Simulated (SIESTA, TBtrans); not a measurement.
**Green-function transport: 9 atomic layers of AlAs(001), As-terminated, between Fe(100) leads (relaxed at zero bias, lead layers held)**

Aim: how much does the transmission of 9 atomic layers of AlAs(001), As-terminated, between Fe(100) leads (relaxed at zero bias, lead layers held) hang on the level of theory, and what does each level cost? The current runs along the third cell vector; the first and last atoms are layers of the leads.

Method: PBE, numerical atomic orbitals (DZP), PseudoDojo norm-conserving files converted to PSML; other levels are named step by step, in the first sound run; inputs show where later runs differ, in SIESTA 5.4.2 and TBtrans 5.4.2.

## (1) Starting point

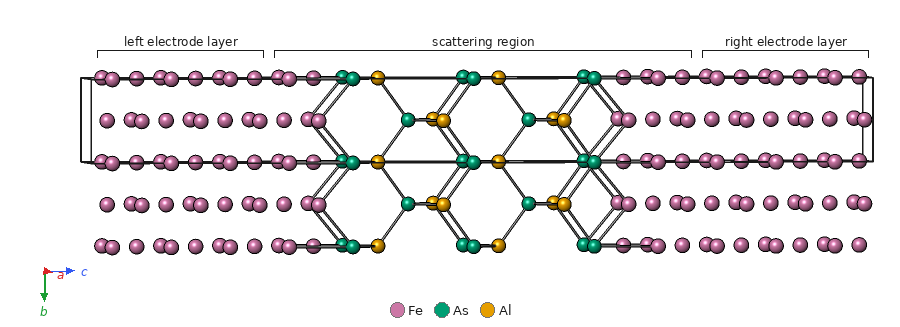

The cell as given, from the side, with the c axis across the page (iron pink, arsenic teal, aluminium orange). 1×2×1 cells are drawn. Some periodic images of atoms are drawn too.

The cell holds 43 atoms: 34 Fe, 5 As and 4 Al. Cell: a = 4.002 Å, b = 4.002 Å, c = 37.515 Å, α = 90.0°, β = 90.0°, γ = 90.0°. Regions: left electrode layer, 12 atoms (12 Fe); scattering region, 19 atoms (10 Fe, 5 As and 4 Al); right electrode layer, 12 atoms (12 Fe). The structure's axis is c.

## (2) Relaxing the channel

The cell was put together by a script, and a conductance hangs on how the channel binds, so the channel relaxes first, in a cell of fixed length. The input lists the atoms that are held; the electrode layers are among them, since they must match the electrode run.

The input, RELAX.fdf:

```
SystemLabel RELAX
NumberOfAtoms 43
NumberOfSpecies 3
%block ChemicalSpeciesLabel
  1 26 Fe
  2 33 As
  3 13 Al
%endblock ChemicalSpeciesLabel
LatticeConstant 1.0 Ang
%block LatticeVectors
  4.002224 0.000000 0.000000
  0.000000 4.002224 0.000000
  0.000000 0.000000 37.514556
%endblock LatticeVectors
AtomicCoordinatesFormat Ang
%block AtomicCoordinatesAndAtomicSpecies
  0.000000 0.000000 0.707500 1
  2.001112 2.001112 0.707500 1
  2.001112 0.000000 2.122500 1
  0.000000 2.001112 2.122500 1
  0.000000 0.000000 3.537500 1
  2.001112 2.001112 3.537500 1
  2.001112 0.000000 4.952500 1
  0.000000 2.001112 4.952500 1
  0.000000 0.000000 6.367500 1
  2.001112 2.001112 6.367500 1
  2.001112 0.000000 7.782500 1
  0.000000 2.001112 7.782500 1
  0.000000 0.000000 9.197500 1
  2.001112 2.001112 9.197500 1
  2.001112 0.000000 10.612500 1
  0.000000 2.001112 10.612500 1
  0.000000 0.000000 12.256778 2
  2.001112 0.000000 13.705028 3
  2.001112 2.001112 15.153278 2
  0.000000 2.001112 16.601528 3
  0.000000 0.000000 18.049778 2
  2.001112 0.000000 19.498028 3
  2.001112 2.001112 20.946278 2
  0.000000 2.001112 22.394528 3
  0.000000 0.000000 23.842778 2
  2.001112 0.000000 25.487056 1
  0.000000 2.001112 25.487056 1
  0.000000 0.000000 26.902056 1
  2.001112 2.001112 26.902056 1
  2.001112 0.000000 28.317056 1
  0.000000 2.001112 28.317056 1
  0.000000 0.000000 29.732056 1
  2.001112 2.001112 29.732056 1
  2.001112 0.000000 31.147056 1
  0.000000 2.001112 31.147056 1
  0.000000 0.000000 32.562056 1
  2.001112 2.001112 32.562056 1
  2.001112 0.000000 33.977056 1
  0.000000 2.001112 33.977056 1
  0.000000 0.000000 35.392056 1
  2.001112 2.001112 35.392056 1
  2.001112 0.000000 36.807056 1
  0.000000 2.001112 36.807056 1
%endblock AtomicCoordinatesAndAtomicSpecies
%block DM.InitSpin
  1 2.50
  2 2.50
  3 2.50
  4 2.50
  5 2.50
  6 2.50
  7 2.50
  8 2.50
  9 2.50
  10 2.50
  11 2.50
  12 2.50
  13 2.50
  14 2.50
  15 2.50
  16 2.50
  26 2.50
  27 2.50
  28 2.50
  29 2.50
  30 2.50
  31 2.50
  32 2.50
  33 2.50
  34 2.50
  35 2.50
  36 2.50
  37 2.50
  38 2.50
  39 2.50
  40 2.50
  41 2.50
  42 2.50
  43 2.50
%endblock DM.InitSpin
XC.Functional GGA
XC.Authors PBE
PAO.BasisSize DZP
PAO.EnergyShift 0.01 Ry
PAO.SplitNorm 0.15
Mesh.Cutoff 200 Ry
ElectronicTemperature 1200 K
Spin polarized
MaxSCFIterations 100
SCF.MustConverge false
SCF.DM.Tolerance 0.001
SCF.H.Tolerance 0.01 eV
SCF.Mixer.Method Pulay
SCF.Mixer.Weight 0.1
SCF.Mixer.History 8
WriteMullikenPop 1
%block kgrid.MonkhorstPack
  3 0 0 0.0
  0 3 0 0.0
  0 0 1 0.0
%endblock kgrid.MonkhorstPack
MD.TypeOfRun Broyden
MD.Steps 14
MD.MaxForceTol 0.1 eV/Ang
MD.MaxDispl 0.15 Ang
Geometry.Must.Converge false
WriteForces true
WriteMDXmol true
%block Geometry.Constraints
  atom [1 -- 12]
  atom [32 -- 43]
%endblock Geometry.Constraints
```

The run is started by

```
> OMP_NUM_THREADS=1 mpirun -n 4 siesta RELAX.fdf > relax.out
```

The program printed:

```text
[set-up: chosen lines alone; mixer, timer, moment and ruler lines and repeats of a warning are left out throughout]
                           *  WELCOME TO SIESTA  *
reinit: Reading from file RELAX.fdf
reinit: System Label: RELAX
Semicore shell(s) with  8 electrons included in the valence for Fe
Semicore shell(s) with 10 electrons included in the valence for As
%block PAO.Basis                 # Define Basis set
# WARNING: This information might be incomplete!
Fe                    5                    # Species label, number of l-shells
 n=3   0   1                         # n, l, Nzeta
   2.379
   1.000
 n=4   0   2                         # n, l, Nzeta
   6.575      4.796
   1.000      1.000
 n=3   1   1                         # n, l, Nzeta
   2.635
   1.000
 n=4   1   1                         # n, l, Nzeta
   6.575
   1.000
 n=3   2   2                         # n, l, Nzeta
   4.098      2.575
   1.000      1.000
As                    4                    # Species label, number of l-shells
 n=4   0   2                         # n, l, Nzeta
   4.878      3.442
   1.000      1.000
 n=4   1   2                         # n, l, Nzeta
   6.330      4.543
   1.000      1.000
 n=3   2   1                         # n, l, Nzeta
   2.547
   1.000
 n=4   2   1                         # n, l, Nzeta
   6.330
   1.000
Al                    2                    # Species label, number of l-shells
 n=3   0   2                         # n, l, Nzeta
   6.130      4.449
   1.000      1.000
 n=3   1   2 P   1                   # n, l, Nzeta, Polarization, NzetaPol
   7.969      5.883
   1.000      1.000
%endblock PAO.Basis
siesta: System type = bulk
initatomlists: Number of atoms, orbitals, and projectors:     43   788   774
redata: Spin configuration                          = collinear
redata: Mesh Cutoff                                 =   200.0000 Ry
redata: Max. number of SCF Iter                     =      100
Total number of electrons:   631.000000
siesta: k-grid: Number of k-points = 5
  [ 1 -- 12 ]
  [ 32 -- 43 ]
                        Begin Broyden opt. move =      0
Attempting to read DM from file... Failed...
InitMesh: MESH = 36 x 36 x 320 = 414720
InitMesh: Mesh cutoff (required, used) =   200.000   201.095 Ry
[...]
iscf     Eharris(eV)        E_KS(eV)     FreeEng(eV)     dDmax    Ef(eV) dHmax(eV)
   scf:    1  -129938.969674  -130423.239398  -130424.572207  0.591900 -2.243506 53.042829
   scf:    2   -67315.462347  -110001.481541  -110003.325664  0.553126 -4.391892991.126293
   scf:    3   -89128.044070  -123566.837321  -123568.709913  0.773024 -3.147545624.257582
   scf:    4  -130912.360863  -130206.922287  -130208.214194  0.559871 -3.104204 96.052193
   scf:    5  -130484.824241  -130509.399484  -130510.595126  0.282413 -3.190723 60.219720
   scf:    6  -130499.267990  -130550.294423  -130551.487371  0.098758 -3.203486 32.826856
   scf:    7  -130467.045819  -130552.848902  -130553.966603  0.281208 -3.612911 40.718753
   scf:    8  -130501.439929  -130559.211004  -130560.335950  0.102085 -3.846316 40.099614
   scf:    9  -130598.302631  -130593.125670  -130594.292210  0.086156 -4.054999 17.064220
   scf:   10  -130595.976938  -130602.309905  -130603.531279  0.085923 -4.184612  4.741113
   scf:   11  -130599.717603  -130603.688688  -130604.881344  0.072779 -4.273600  9.900553
   scf:   12  -130568.327268  -130595.682202  -130596.863696  0.039135 -4.305217 21.463406
[... 114 or more further cycles, with the geometry moves between them ...]
   scf:    2   298360.220596    12264.847893    12263.593009  0.871660 -2.654329**********
   scf:    3  -131101.736645  -130597.195448  -130598.336310  0.866899 -4.275265 20.141474
   scf:    4  -130608.589131  -130605.113018  -130606.243573  0.028123 -4.282136  6.808512
   scf:    5  -130605.084404  -130605.924773  -130607.066177  0.029877 -4.273146  5.183910
   scf:    6  -130606.475115  -130606.396910  -130607.538307  0.006491 -4.270296  2.012258
   scf:    7  -130606.543902  -130606.518207  -130607.656069  0.006730 -4.270121  0.713176
   scf:    8  -130606.530567  -130606.527222  -130607.664376  0.001667 -4.269885  0.247452
   scf:    9  -130606.529248  -130606.528486  -130607.665380  0.000646 -4.269659  0.145547
   scf:   10  -130606.528890  -130606.528998  -130607.665898  0.000346 -4.269016  0.079536
   scf:   11  -130606.527593  -130606.528636  -130607.665759  0.000451 -4.268870  0.100858
   scf:   12  -130606.529175  -130606.529033  -130607.666021  0.000259 -4.268925  0.015794
   scf:   13  -130606.529111  -130606.529074  -130607.666026  0.000100 -4.268942  0.004764
SCF Convergence by DM+H criterion
max |DM_out - DM_in|         :     0.0000998556
max |H_out - H_in|      (eV) :     0.0047641460
SCF cycle converged after 13 iterations
[...]
siesta: E_KS(eV) =          -130606.5291
[...]
Max    0.084061    constrained
[...]
[... cut ...]
[...]
outcoor: Relaxed atomic coordinates (Ang):
[...]
siesta: Final energy (eV):
siesta:  Band Struct. =  -21973.288645
siesta:       Kinetic =   63809.499975
siesta:       Hartree =  382770.597913
siesta:         Edftu =       0.000000
siesta:       Eso     =       0.000000
siesta:    Ext. field =       0.000000
siesta:         Exch. =  -18741.691223
siesta:         Corr. =   -1072.621392
siesta:     Bulk bias =       0.000000
siesta:   Exch.-corr. =  -19814.312615
siesta:  Ion-electron = -832492.070270
siesta:       Ion-ion =  275119.755923
siesta:       Ekinion =       0.000000
siesta: D3 dispersion =       0.000000
siesta:         Total = -130606.529074
siesta:         Fermi =      -4.268942
[...]
WARNING: BASIS_ENTHALPY and BASIS_HARRIS_ENTHALPY files are deprecated. They will be removed in future releases.
[...]
Job completed
Job completed
```

Elapsed: 32 min, on 4 MPI ranks of Intel Xeon Platinum 8175M at 2.50GHz (Skylake/Cascade Lake), shared host; peak memory 1.3 GiB.

The steps of the relaxation:

```
step  energy less that of the first step (eV)
   1                                   0.0000
   2                                  -0.0234
   3                                  -0.0617
```

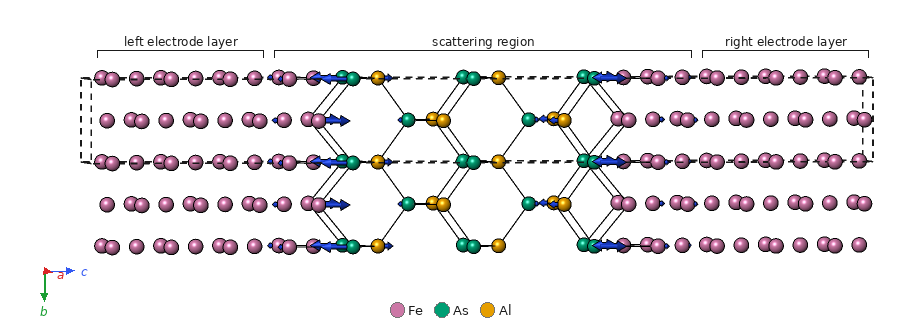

Displacements in the relaxation, exaggerated; the longest in the cell stands for 0.04 Å. 1×2×1 cells are drawn. Some periodic images of atoms are drawn too.

The atoms that moved most (Å):

| atom | dx | dy | dz | length |
| --- | --- | --- | --- | --- |
| As25 | 0.000 | 0.000 | 0.045 | 0.045 |
| As17 | 0.000 | 0.000 | -0.044 | 0.044 |
| Fe16 | 0.000 | 0.000 | 0.042 | 0.042 |
| Fe26 | 0.000 | 0.000 | -0.042 | 0.042 |
| Al18 | 0.000 | 0.000 | 0.016 | 0.016 |
| Al24 | 0.000 | 0.000 | -0.016 | 0.016 |
| Fe14 | 0.000 | 0.000 | -0.010 | 0.010 |
| Fe29 | 0.000 | 0.000 | 0.010 | 0.010 |

This step gave:

| Quantity | Value |
| --- | --- |
| free energy | -130607.6660 eV |
| Fermi energy | -4.269 eV |
| orbitals | 788 |
| largest force component on a free atom | 0.08406 eV/Å |
| geometry steps | 4 |

Mulliken moment by element, in μB:

```
element  atoms   mean  spread (r.m.s.)  least  largest
     Fe     34   2.31             0.15   2.21     2.71
     As      5  -0.04             0.05  -0.09     0.01
     Al      4   0.02             0.01   0.01     0.03
```

The atoms farthest from the mean of their element:

```csv
atom,"x, y, z (Å)",Mulliken moment (μB)
Fe15,"2.00, 0.00, 10.61",2.71
Fe27,"0.00, 2.00, 25.49",2.71
Fe16,"0.00, 2.00, 10.65",2.65
Fe26,"2.00, 0.00, 25.44",2.65
Fe29,"2.00, 2.00, 26.91",2.44
Fe14,"2.00, 2.00, 9.19",2.43
Fe8,"0.00, 2.00, 4.95",2.21
Fe34,"2.00, 0.00, 31.15",2.21
```

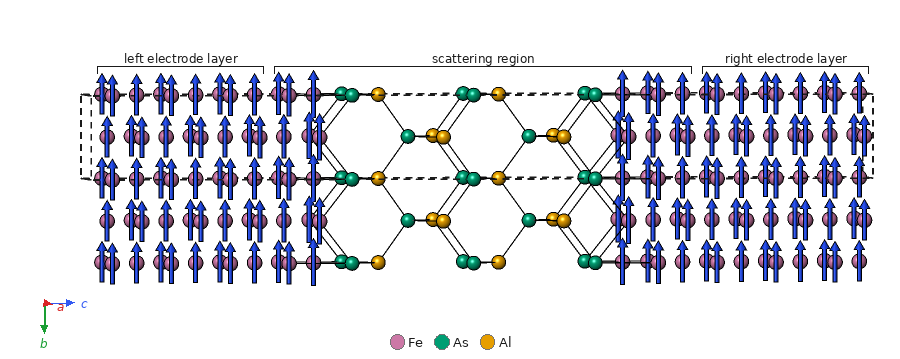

Mulliken moment as arrows, the longest 2.71 μB. Up and down stand for the sign. Arrows give size and sign along the axis of quantisation, drawn up and down the page. 1×2×1 cells are drawn. Some periodic images of atoms are drawn too.

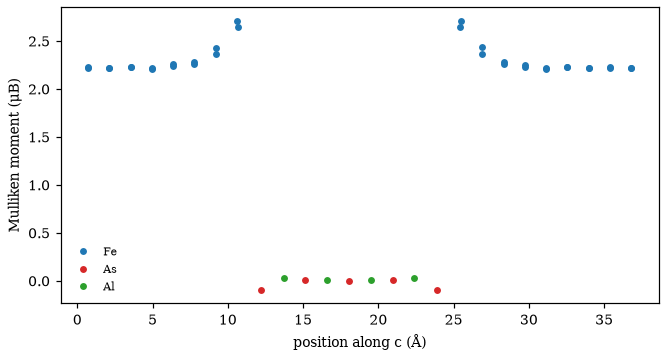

Mulliken moment along the cell.

The path lists 3 of the run's 4 geometries; the energy of the last one is missing from the table. From the first geometry to the last the energy changes by -0.0634 eV.

## (3) One principal layer of the lead

This step: PBE, numerical atomic orbitals (DZP), PseudoDojo norm-conserving files converted to PSML; periodic bulk run (SIESTA 5.4.2).

System of this step: principal layer of the lead. The cell holds 12 atoms: 12 Fe. Cell: a = 4.002 Å, b = 4.002 Å, c = 8.490 Å, α = 90.0°, β = 90.0°, γ = 90.0°. The structure's axis is c.

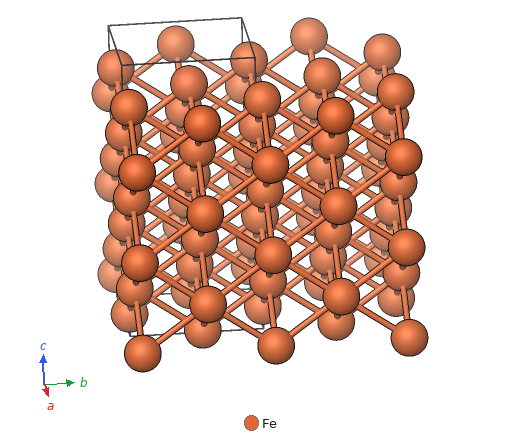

The cell of this step (iron orange). 2×2×1 cells are drawn. Some periodic images of atoms are drawn too.

First the electrode alone: a periodic run of one principal layer, saved for the self-energies. Its Fermi level is the reference for all that follows.

The input, ELEC.fdf:

```
SystemLabel ELEC
NumberOfAtoms 12
NumberOfSpecies 3
%block ChemicalSpeciesLabel
  1 26 Fe
  2 33 As
  3 13 Al
%endblock ChemicalSpeciesLabel
LatticeConstant 1.0 Ang
%block LatticeVectors
  4.002224 0.000000 0.000000
  0.000000 4.002224 0.000000
  0.000000 0.000000 8.490000
%endblock LatticeVectors
AtomicCoordinatesFormat Ang
%block AtomicCoordinatesAndAtomicSpecies
  0.000000 0.000000 0.707500 1
  2.001112 2.001112 0.707500 1
  2.001112 0.000000 2.122500 1
  0.000000 2.001112 2.122500 1
  0.000000 0.000000 3.537500 1
  2.001112 2.001112 3.537500 1
  2.001112 0.000000 4.952500 1
  0.000000 2.001112 4.952500 1
  0.000000 0.000000 6.367500 1
  2.001112 2.001112 6.367500 1
  2.001112 0.000000 7.782500 1
  0.000000 2.001112 7.782500 1
%endblock AtomicCoordinatesAndAtomicSpecies
%block DM.InitSpin
  1 2.50
  2 2.50
  3 2.50
  4 2.50
  5 2.50
  6 2.50
  7 2.50
  8 2.50
  9 2.50
  10 2.50
  11 2.50
  12 2.50
%endblock DM.InitSpin
XC.Functional GGA
XC.Authors PBE
PAO.BasisSize DZP
PAO.EnergyShift 0.01 Ry
PAO.SplitNorm 0.15
Mesh.Cutoff 300 Ry
ElectronicTemperature 300 K
Spin polarized
MaxSCFIterations 200
SCF.MustConverge true
SCF.DM.Tolerance 0.0001
SCF.H.Tolerance 0.001 eV
SCF.Mixer.Method Pulay
SCF.Mixer.Weight 0.05
SCF.Mixer.History 10
WriteMullikenPop 1
%block kgrid.MonkhorstPack
  6 0 0 0.0
  0 6 0 0.0
  0 0 12 0.0
%endblock kgrid.MonkhorstPack
Diag.ParallelOverK true
TS.HS.Save true
TS.DE.Save true
```

The run is started by

```
> OMP_NUM_THREADS=1 mpirun -n 4 siesta ELEC.fdf > periodic.lead.out
```

The program printed:

```text
[set-up: chosen lines alone; mixer, timer, moment and ruler lines and repeats of a warning are left out throughout]
                           *  WELCOME TO SIESTA  *
reinit: Reading from file ELEC.fdf
reinit: System Label: ELEC
Semicore shell(s) with  8 electrons included in the valence for Fe
Semicore shell(s) with 10 electrons included in the valence for As
%block PAO.Basis                 # Define Basis set
# WARNING: This information might be incomplete!
Fe                    5                    # Species label, number of l-shells
 n=3   0   1                         # n, l, Nzeta
   2.379
   1.000
 n=4   0   2                         # n, l, Nzeta
   6.575      4.796
   1.000      1.000
 n=3   1   1                         # n, l, Nzeta
   2.635
   1.000
 n=4   1   1                         # n, l, Nzeta
   6.575
   1.000
 n=3   2   2                         # n, l, Nzeta
   4.098      2.575
   1.000      1.000
As                    4                    # Species label, number of l-shells
 n=4   0   2                         # n, l, Nzeta
   4.878      3.442
   1.000      1.000
 n=4   1   2                         # n, l, Nzeta
   6.330      4.543
   1.000      1.000
 n=3   2   1                         # n, l, Nzeta
   2.547
   1.000
 n=4   2   1                         # n, l, Nzeta
   6.330
   1.000
Al                    2                    # Species label, number of l-shells
 n=3   0   2                         # n, l, Nzeta
   6.130      4.449
   1.000      1.000
 n=3   1   2 P   1                   # n, l, Nzeta, Polarization, NzetaPol
   7.969      5.883
   1.000      1.000
%endblock PAO.Basis
siesta: System type = bulk
initatomlists: Number of atoms, orbitals, and projectors:     12   228   216
redata: Spin configuration                          = collinear
redata: Mesh Cutoff                                 =   300.0000 Ry
redata: Max. number of SCF Iter                     =      200
Total number of electrons:   192.000000
siesta: k-grid: Number of k-points = 240
Attempting to read DM from file... Failed...
InitMesh: MESH = 48 x 48 x 90 = 207360
InitMesh: Mesh cutoff (required, used) =   300.000   310.579 Ry
[...]
iscf     Eharris(eV)        E_KS(eV)     FreeEng(eV)     dDmax    Ef(eV) dHmax(eV)
   scf:    1   -40762.544080   -40880.024377   -40880.044631  0.476483 -2.216763 11.382260
   scf:    2   -40898.019531   -40889.247232   -40889.270208  0.043754 -2.578233  9.795123
   scf:    3   -40921.510044   -40915.604596   -40915.634111  0.238028 -4.828814  0.719027
   scf:    4   -40915.301883   -40915.642905   -40915.673282  0.023553 -4.565821  0.839085
   scf:    5   -40916.151917   -40915.890375   -40915.919461  0.038022 -4.657958  0.258410
   scf:    6   -40915.930460   -40915.914715   -40915.943966  0.004598 -4.704179  0.086423
   scf:    7   -40915.912723   -40915.917021   -40915.946483  0.008987 -4.748558  0.094938
   scf:    8   -40915.920448   -40915.919674   -40915.948928  0.001899 -4.727437  0.006087
   scf:    9   -40915.919743   -40915.919716   -40915.948948  0.000380 -4.728414  0.003352
   scf:   10   -40915.919712   -40915.919714   -40915.948948  0.000016 -4.728456  0.003480
   scf:   11   -40915.919715   -40915.919715   -40915.948948  0.000006 -4.728463  0.003480
   scf:   12   -40915.919752   -40915.919735   -40915.948951  0.000126 -4.727093  0.000810
mix: Pulay -- inversion failed, > SVD [rank/size] 6 / 9
   scf:   13   -40915.919733   -40915.919734   -40915.948951  0.000009 -4.727110  0.000733
SCF Convergence by DM+H criterion
max |DM_out - DM_in|         :     0.0000090336
max |H_out - H_in|      (eV) :     0.0007334334
SCF cycle converged after 13 iterations
[...]
siesta: E_KS(eV) =           -40915.9197
[...]
Max    0.000000    constrained
[...]
siesta: Final energy (eV):
siesta:  Band Struct. =   -6998.887471
siesta:       Kinetic =   18810.430166
siesta:       Hartree =    9997.167200
siesta:         Edftu =       0.000000
siesta:       Eso     =       0.000000
siesta:    Ext. field =       0.000000
siesta:         Exch. =   -5493.551745
siesta:         Corr. =    -315.207046
siesta:     Bulk bias =       0.000000
siesta:   Exch.-corr. =   -5808.758791
siesta:  Ion-electron =  -39971.668658
siesta:       Ion-ion =  -23943.089651
siesta:       Ekinion =       0.000000
siesta: D3 dispersion =       0.000000
siesta:         Total =  -40915.919734
siesta:         Fermi =      -4.727110
[...]
WARNING: BASIS_ENTHALPY and BASIS_HARRIS_ENTHALPY files are deprecated. They will be removed in future releases.
[...]
Mulliken Atomic Populations:
Atom #   charge [q] valence [e]      Sz [e]  Species
     1    -0.000000   16.000000    2.223468  Fe
     2    -0.000000   16.000000    2.223468  Fe
     3    -0.000000   16.000000    2.223468  Fe
     4    -0.000000   16.000000    2.223468  Fe
     5    -0.000000   16.000000    2.223468  Fe
     6    -0.000000   16.000000    2.223468  Fe
     7     0.000000   16.000000    2.223468  Fe
     8     0.000000   16.000000    2.223468  Fe
     9     0.000000   16.000000    2.223468  Fe
    10     0.000000   16.000000    2.223468  Fe
    11     0.000000   16.000000    2.223468  Fe
    12     0.000000   16.000000    2.223468  Fe
-------------------------------------------
 Total    -0.000000               26.681613
[...]
Job completed
Job completed
```

It took 3.1 min on 4 MPI ranks; peak memory 0.99 GiB.

This step gave:

- free energy: -40915.9490 eV
- Fermi energy: -4.727 eV
- orbitals: 228
- largest coupling past the next principal layer: 0 eV

Mulliken moment by atom:

```
atom  Mulliken moment (μB)
 Fe1                  2.22
 Fe2                  2.22
 Fe3                  2.22
 Fe4                  2.22
 Fe5                  2.22
 Fe6                  2.22
 Fe7                  2.22
 Fe8                  2.22
 Fe9                  2.22
Fe10                  2.22
Fe11                  2.22
Fe12                  2.22
```

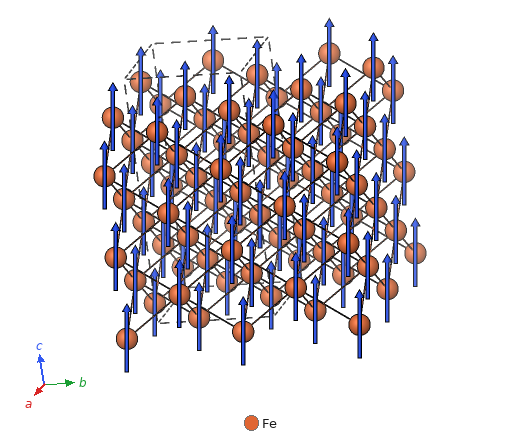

Mulliken moment as arrows, the longest 2.22 μB. Up and down stand for the sign. Arrows give size and sign along the axis of quantisation, drawn up and down the page. 2×2×1 cells are drawn. Some periodic images of atoms are drawn too.

SIESTA lists orbital radii in bohr. The longest on the lead's atoms, 6.58 bohr, is 3.48 Å, so two such orbitals overlap up to 6.96 Å; the nearest atoms of layers two apart are 10.11 Å apart. The projectors of the pseudopotentials let the Hamiltonian reach a little farther than the overlap.

The open system couples each principal layer to its neighbours alone. The stored Hamiltonian has no element past the next layer.

(Part 1 of 4 ends here.)

[Logs are printed without paths, hosts, clocks, repeated set-up lines and the standing remarks that a program may print on its own settings, such as how far it seeks lower states.]

[Hosts, paths, dates, database ids (printed as entryN), source tags and the programs' standing remarks are cut or masked in the printed files.]

[The hand estimate by Mott's formula is printed only where it lies within 25 % of the full integral.]
